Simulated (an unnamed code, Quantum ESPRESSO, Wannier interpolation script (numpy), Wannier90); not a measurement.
## free-standing square Ti monolayer, spacing 2.603 A: anisotropy of the anomalous Hall effect

Aim: see how the Hall vector of free-standing square Ti monolayer, spacing 2.603 A follows the direction of the moments.

Calculated with the unnamed code; PBE, plane waves, spinors with spin–orbit coupling; Wannier interpolation.

## Step 1: Starting point

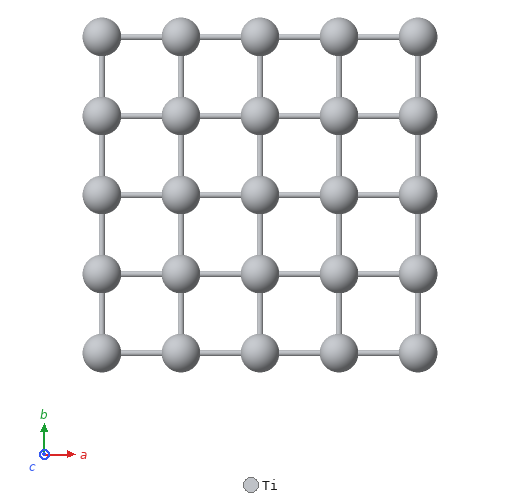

The starting structure, seen from above (titanium light grey). 4×4×1 cells are drawn. Some periodic images of atoms are drawn too.

The cell holds 1 atom: 1 Ti. Its edges and angles: a = 2.603 Å, b = 2.603 Å, c = 14.000 Å, α = 90.0°, β = 90.0°, γ = 90.0°. model lattice. Vacuum lies along c.

 

## Step 2: Self-consistent run, the unnamed code

Without spin–orbit coupling the anomalous Hall conductivity of a collinear magnet vanishes, so the run uses two-component states. It also sets the energy scale for the windows of the Wannier step. With the coupling on, the direction of the moments lowers the symmetry and decides which components may be finite. A path through the zone is solved too, as a test for the model.

Starting order: parallel moments, majority spin along (0.00, 0.00, 1.00).

Contents of input.yaml:

```yaml
crystal:
  lattice:
    - [2.603, 0.0, 0.0]
    - [0.0, 2.603, 0.0]
    - [0.0, 0.0, 14.0]
  atoms:
    - { symbol: Ti, position: [0.0, 0.0, 0.5], spin: 1.0, spin_axis: [0.0, 0.0, 1.0] }
kpoints:
  mp_grid: { grid: [8, 8, 1] }
  band_path:
    path: [[0.0, 0.0, 0.0], [0.0, 0.5, 0.0], [0.5, 0.5, 0.0], [0.0, 0.0, 0.0]]
    npoints: 15
scf:
  occupations: { method: fermi_dirac, width: 0.05 }
  n_extra_bands: 16
  max_iter: 120
hamiltonian:
  xc: pbe
  pseudopotentials: { kind: nc_fr }
magnetization:
  noncollinear: true
  spin_orbit: true
basis:
  ecutwfc: 910.0
output:
  write_bands: true
  eigenvalues: true
checkpoint:
  write: ck
```

Launch:

```
dft run input.yaml --threads 2 --pin off --max-ram 6144MiB --backend cpu --events-out ev --progress --plain --runs-dir out
```

Numbers of over 12 decimals in the logs are rounded to 6 here.

Log:

```text
Warning: basis.ecutwfc = 910 eV is below the records' recommended 1142.878222 eV, and the density's cutoff is lower with it unless basis.ecutrho_ratio is high enough to keep the records' density cutoff: compare with a run at a higher cutoff
scf.n_extra_bands = 16 over 12 filled bands (N_el = 12.0): the run solves 28 bands
Engine: dft, aarch64-unknown-linux-gnu
Pseudopotentials: kind: nc_fr
[...]
k-point 0: bands = [... 8 lower, -5.1317, -4.5923, -2.3992, -1.7159, -1.5529, -1.1158, -0.8852, -0.2714, ... 12 higher]
  k-point 1: bands = [... 8 lower, -4.7018, -4.1565, -2.1331, -1.4492, -1.3257, -1.1903, -0.6637, -0.3423, ... 12 higher]
  k-point 2: bands = [... 8 lower, -3.6251, -3.0604, -1.5767, -1.4931, -0.7979, -0.7360, -0.6023, 0.0278, ... 12 higher]
  k-point 14: bands = [... 8 lower, -3.2423, -3.0086, -1.0719, -1.0561, -0.2284, -0.2122, 1.1179, 1.7590, ... 12 higher]
[key lines of the parts left out:]
SCF converged after 16 iterations
Magnetization: |M| = 1.0359 μB,  M = (+0.0000, -0.0000, +1.0359) μB
Free energy (F): -1612.892971 eV
Fermi energy:    -0.835022 eV
```

Wall time 33 s (2 threads of Arm Neoverse V2, shared host); peak memory 0.7 GiB.

Numbers from this step:

```
Fermi energy  : -0.8350 eV
magnetization : 1.036 μB
```

The run ends ferromagnetic, in the typed pattern.

The cutoff lies under the one recommended for these potentials, to save time; total energies need not be converged at it.

## Step 3: Wannier functions

The dense sums are done on a tight-binding model made from this coarse mesh. The frozen window covers the Fermi energy, where the model has to be best; the outer window reaches high to give the trial orbitals states to project on.

Trial orbitals: Ti 4s, Ti 4p and Ti 3d (18 spinor functions). The windows are counted from the Fermi energy of the run before: outer to 38.0 eV above it, frozen to 3.0 eV.

input.yaml, the sections that differ from step 2:

```yaml
kpoints:
  mp_grid: { grid: [8, 8, 1] }
checkpoint:
  read: ck
  post_process_only: true
output:
  wannier:
    kmesh: [5, 5, 1]
    projections:
      - { species: Ti, l: s, shell: 4 }
      - { species: Ti, l: p, shell: 4 }
      - { species: Ti, l: d, shell: 3 }
    seedname: w
    disentanglement:
      window: [-5.28, 37.16]
      frozen_window: [-5.28, 2.16]
      conv_tol: 1.0e-07
      mix: 0.5
    minimise: true
    conv_tol: 1.0e-05
    max_iter: 1500
    write_tb: true
    ahc: { kmesh: [20, 20, 1], sigma_tolerance_s_per_cm: 25.0 }
# crystal, scf, hamiltonian, magnetization, basis: as in step 2
```

Log:

```text
[...]
Ti: the file doesn't list 4p, so it is added from the neutral free atom
[...]
Crystal: 1 atoms, lattice volume = 94.859 Å³
Basis set: ecut = 910 eV, 5901 PW (Γ)
Bands: 28, of which v1, the nominal top of the filled ones, is band 12 counted from 1 (11 counted from 0)
Symmetry: 8 space group operations + 8 with time reversal
[...]
k-points: 15 of 64 (time reversal used)
[...]
k-point 2: bands = [... 8 lower, -3.6251, -3.0604, -1.5767, -1.4931, -0.7979, -0.7360, -0.6023, 0.0278, ... 12 higher]
  k-point 14: bands = [... 8 lower, -3.2423, -3.0086, -1.0719, -1.0561, -0.2284, -0.2122, 1.1179, 1.7590, ... 12 higher]
Wannier search: line search 1 of at most 1500: gauge-dependent spread (as the search counts it) 11.1121592 Å², largest recent change 2.2e0 Å² and fall left 5.6e-2 Å² against conv_tol 1.0e-5 Å², 0 stops escaped
[key lines of the parts left out:]
Magnetization: |M| = 1.0359 μB,  M = (+0.0000, +0.0000, +1.0359) μB
Free energy (F): -1612.892971 eV
Fermi energy:    -0.835022 eV
```

It took 98 s on 2 threads; peak memory 1 GiB; 3.2 min of CPU time.

Read from the output:

| Item | Value |
| --- | --- |
| gauge-invariant spread | 17.54 Å² |
| total spread | 21.85 Å² |
| line searches of the spread | 44 |
| subspace iterations | 68 |
| mean miss of frozen states between mesh points | 0.01801 eV |

The run warns that some states missed the solver's threshold; the test on the path below shows whether that reached the model.

## Step 4: Sums over the zone

Now the model is summed over the zone. Several meshes show the convergence; the finer ones use the symmetry of the state to skip equivalent points.

A script picks the subspace from the projections, lowers the spread by a short descent, and takes spin and orbital operators from the orthonormalised projections. Pairs of states closer than 0.02 eV are damped in the spin and orbital sums (the key broadening serves the optics alone). Meshes are rounded to multiples of the Wannier mesh, and the results are averaged over the point group, which imposes its zeros and equalities. The tops of the windows are set anew from the energies on the Wannier mesh. The cell holds 14.0 Å along the normal, vacuum included. Logs give S/cm of that cell; tables and results give the sheet's conductance, and components with a current or field along the normal have no meaning. The axis is that of the majority spin, which the programs print as a positive magnetization.

Contents of berry.in:

```
seed = w
model = projections
fermi_energy = -0.83502
temperature = 300
threads = 2
electrons = 4
moments = -0.000 0.000 0.595
meshes = 65 65 1  135 135 1  200 200 1
reduce_mesh = true
outer_window = -5.28 37.11
frozen_window = -5.28 2.16
subspace_iterations = 15
spread_steps = 150
start = atomic
broadening = 0.2
plane = -0.5 -0.5 -0.0  1 0 0  0 1 0
plane_points = 61
node_window = 0.2
node_mesh = 14
tight_binding_limit = true
bands_file = bands.tsv
path = 0 0 0  0 0.5 0  0.5 0.5 0  0 0 0
check_window = 1.5
```

Launch:

```
python berry.py berry.in
```

Log:

```text
Wannier interpolation of Berry-phase quantities

 bands 121, functions 18, k-points 25 (5 5 1), neighbours 6
 states in the outer window: 104 to 112; frozen: 8 to 12
 subspace: Omega_I = 17.0017 A^2 after 15 iterations; least singular value of the projections 4.90e-02; spread descent 73 steps; share on the trial orbitals 0.9462
 total spread 23.5560 A^2
   n      centre (A)                     spread (A^2)
   1    0.0001    0.0000    8.1726     1.5084
   2    0.0000    0.0000    5.8660     1.3053
   3    0.0001    0.0000    5.8274     1.5084
   4    0.0000    0.0000    8.1340     1.3052
   5   -0.0003    0.0000    7.0010     2.2099
   6    0.0001    0.0000    6.9987     2.2193
[...]
sums are averaged over 16 operations of the point group (8 with time reversal)
 Fermi level of the model for 4 electrons at 300 K: -0.8818 eV (-47 meV from the typed one)

 bands on the path within 1.5 eV of the Fermi level: miss against the run's own, r.m.s. 33.7 meV, largest 119 meV (542 levels)
 model ready after 3 s

 anomalous Hall conductivity at the Fermi level (S/cm)
   mesh            T = 0: yz          zx          xy    |  T: yz          zx          xy       seconds   points summed
   65   65    1          0.0         0.0        16.5  |         0.0         0.0        27.6       1.0      4225
  135  135    1          0.0         0.0        21.0  |         0.0         0.0        28.9       0.6      2625
  200  200    1          0.0         0.0        22.1  |         0.0         0.0        27.5       1.3      5775
 mesh 65 65 1: spin Hall z:xy x:yz y:zx     -13.0      -1.1     -60.3; orbital     935.4    -113.9     579.4; Nernst   0.000   0.000   0.181
 mesh 135 135 1: spin Hall z:xy x:yz y:zx     -13.1      -1.1     -65.8; orbital     935.4    -113.9     579.7; Nernst   0.000   0.000   0.257
 mesh 200 200 1: spin Hall z:xy x:yz y:zx     -13.0      -1.1     -61.2; orbital     935.2    -114.0     579.5; Nernst   0.000   0.000   0.208
 without the off-diagonal position elements, mesh 135 135 1, at T:         0.0         0.0        28.9
 largest part removed by the averaging on the shifted mesh 65 65 1 (noise of model and mesh): ahc 0, shc 20, ohc 2

 at the Fermi level, T = 300 K: states below 4.000, density of states 1.935 /eV a cell
 anomalous Nernst conductivity yz zx xy (A/(m K)):     0.000     0.000     0.208
 plasma energies xx yy zz (eV):    3.196    3.196    0.000
 spin moment of the model (muB):    0.000    0.000    1.056
 orbital moment about the atoms (muB):   0.0000   0.0000  -0.0091
 spin Hall conductivity ((hbar/e) S/cm); rows current, columns field
   x         0.0        0.0        0.0
             0.0        0.0       -1.1
             0.0       61.2        0.0
   y         0.0        0.0        1.1
             0.0        0.0        0.0
           -61.2        0.0        0.0
   z         0.0      -13.0        0.0
            13.0        0.0        0.0
             0.0        0.0        0.0
 orbital (atom-centred) Hall conductivity ((hbar/e) S/cm); rows current, columns field
   x         0.0        0.0        0.0
             0.0        0.0     -114.0
             0.0     -579.5        0.0
   y         0.0        0.0      114.0
             0.0        0.0        0.0
           579.5        0.0        0.0
   z         0.0      935.2        0.0
          -935.2        0.0        0.0
             0.0        0.0        0.0
[...]
curvature map on 61 x 61 points: largest |Omega| x y z (A^2)        0.0        0.0        3.3

 touching points of neighbouring bands within 0.2 eV: 7 found (0 s; the search isn't exhaustive)
    k (fractional)              lower band  E-EF (eV)  Chern number
  -0.1266   0.1530   0.0000        5      -0.147 line or unresolved
   0.1530  -0.1266   0.0000        5      -0.147 line or unresolved
   0.1528   0.1268   0.0000        5      -0.148 line or unresolved
  -0.1286  -0.4832   0.0000        4       0.098 line or unresolved
  -0.4832  -0.1286   0.0000        4       0.098 line or unresolved
   0.0000  -0.2633   0.0000        5       0.170 line or unresolved
  -0.2633   0.0000   0.0000        5       0.170 line or unresolved

 done after 7 s
```

Run time: 7 s. Hardware: 2 threads; peak memory 0.22 GiB; 11 s of CPU time.

Counting electrons on the dense mesh moves the Fermi energy by -47 meV from the typed one; the mesh and smearing of the self-consistent run and the miss of the model all enter. All sums of the script use the moved value.

The model follows the run's bands within 1.5 eV of the Fermi energy to 34 meV r.m.s. and 119 meV at worst, inside the 50 and 400 meV that were set as limits.

On the meshes from coarse to fine the Hall conductance at 300 K reads 0.100, 0.104 and 0.099 e²/h. The value is small, and the last step changes it by about 0.005.

On the meshes from coarse to fine the spin Hall component z:xy at 300 K reads -0.047, -0.047 and -0.047 (hbar/e) e²/h. The value is small.

T = 300 K, mesh [200, 200, 1]. The anomalous Hall conductivity, xy by shift of the Fermi energy, zero at the neutral filling:

```csv
shift of the Fermi energy (eV),"anomalous Hall conductivity, xy (e²/h)"
-1.4,0
-1.2,-0.0600
-1.0,-0.026
-0.8,-0.095
-0.6,0.0130
-0.4,0.092
-0.2,0.577
0.0,0.0990
0.2,-0.059
0.4,-0.004
0.6,-0.147
0.8,-0.236
1.0,0.009
1.2,0.221
1.4,0.280
```

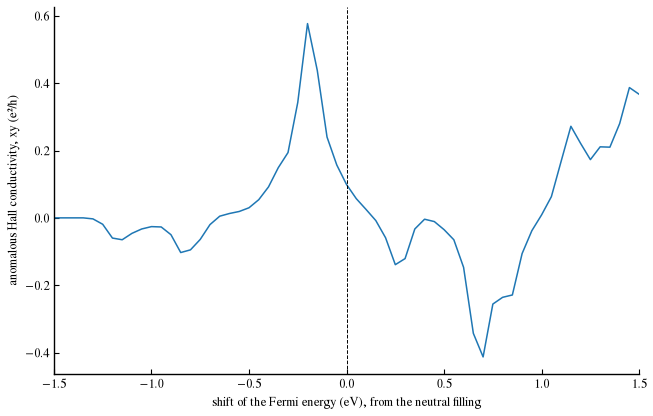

Anomalous Hall conductivity, xy against shift of the Fermi energy.

T = 300 K, mesh [200, 200, 1]. Table of spin Hall conductivity, z:xy by shift of the Fermi energy, zero at the neutral filling:

```csv
shift of the Fermi energy (eV),"spin Hall conductivity, z:xy ((hbar/e) e²/h)"
-1.50,0.001
-1.25,-0.001
-1.00,-0.006
-0.75,-0.001
-0.50,-0.016
-0.25,-0.156
0.00,-0.0470
0.25,-0.102
0.50,-0.041
0.75,-0.093
1.00,-0.028
1.25,0.04
1.50,-0.038
```

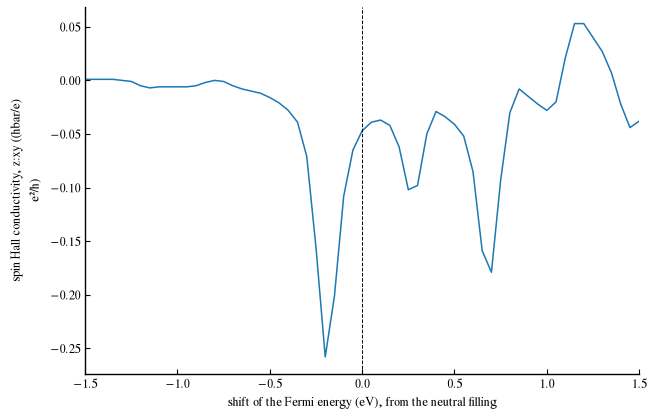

Spin Hall conductivity, z:xy against shift of the Fermi energy.

## Step 5: SCF on spinors, the unnamed code

The moments are set along another axis, and the chain is run anew.

Starting order: parallel moments, majority spin along (1.00, 0.00, 0.00).

input.yaml, the sections that differ from step 3:

```yaml
crystal:
  lattice:
    - [2.603, 0.0, 0.0]
    - [0.0, 2.603, 0.0]
    - [0.0, 0.0, 14.0]
  atoms:
    - { symbol: Ti, position: [0.0, 0.0, 0.5], spin: 1.0, spin_axis: [1.0, 0.0, 0.0] }
kpoints:
  mp_grid: { grid: [8, 8, 1] }
  band_path:
    path: [[0.0, 0.0, 0.0], [0.0, 0.5, 0.0], [0.5, 0.5, 0.0], [0.0, 0.0, 0.0]]
    npoints: 15
output:
  write_bands: true
  eigenvalues: true
checkpoint:
  write: ck
# scf, hamiltonian, magnetization, basis: as in step 3
```

Launch:

```
dft run input.yaml --threads 2 --pin off --max-ram 6144MiB --backend cpu --events-out ev --progress --plain --runs-dir out
```

Log:

```text
[...]
Crystal: 1 atoms, lattice volume = 94.859 Å³
Basis set: ecut = 910 eV, 5901 PW (Γ)
Bands: 28, of which v1, the nominal top of the filled ones, is band 12 counted from 1 (11 counted from 0)
Symmetry: 4 space group operations + 4 with time reversal
[...]
k-points: 25 of 64
Projection manifold: j_resolved (fully-relativistic pseudo-atomic orbitals)
[...]
k-point 0: bands = [... 8 lower, -5.1318, -4.5922, -2.3993, -1.7156, -1.5529, -1.1157, -0.8850, -0.2713, ... 12 higher]
  k-point 1: bands = [... 8 lower, -4.7019, -4.1564, -2.1332, -1.4489, -1.3258, -1.1902, -0.6636, -0.3421, ... 12 higher]
  k-point 2: bands = [... 8 lower, -3.6251, -3.0602, -1.5771, -1.4928, -0.7981, -0.7352, -0.6027, 0.0281, ... 12 higher]
  k-point 24: bands = [... 8 lower, -3.2423, -3.0085, -1.0642, -1.0642, -0.2199, -0.2199, 1.1178, 1.7592, ... 12 higher]
[key lines of the parts left out:]
SCF converged after 17 iterations
Magnetization: |M| = 1.0363 μB,  M = (+1.0363, +0.0000, -0.0000) μB
Free energy (F): -1612.892965 eV
Fermi energy:    -0.834950 eV
```

Wall time 46 s (2 threads); peak memory 0.77 GiB.

This step gave:

```yaml
fermi_energy: -0.8349 eV
magnetization: 1.036 μB
```

The run ends ferromagnetic, in the typed pattern.

(Continued in part 2 of 2.)

[Logs and program files are shortened in this print: banners, set-up blocks, solver, clock and traceback lines can be left out without a mark of their own.]

[Logs are printed without paths, hosts, clocks, repeated set-up lines and the standing remarks that a program may print on its own settings, such as how far it seeks lower states.]

[Hosts, paths, dates, database ids (printed as entryN), source tags and the programs' standing remarks are cut or masked in the printed files.]

[Where a cell is said to come from a database of computed structures, the database is the Materials Project.]

[Lattice constants of own cells that a recipe calls measured were typed without a cited source.]

[This study's Quantum ESPRESSO runs used version 7.5.]
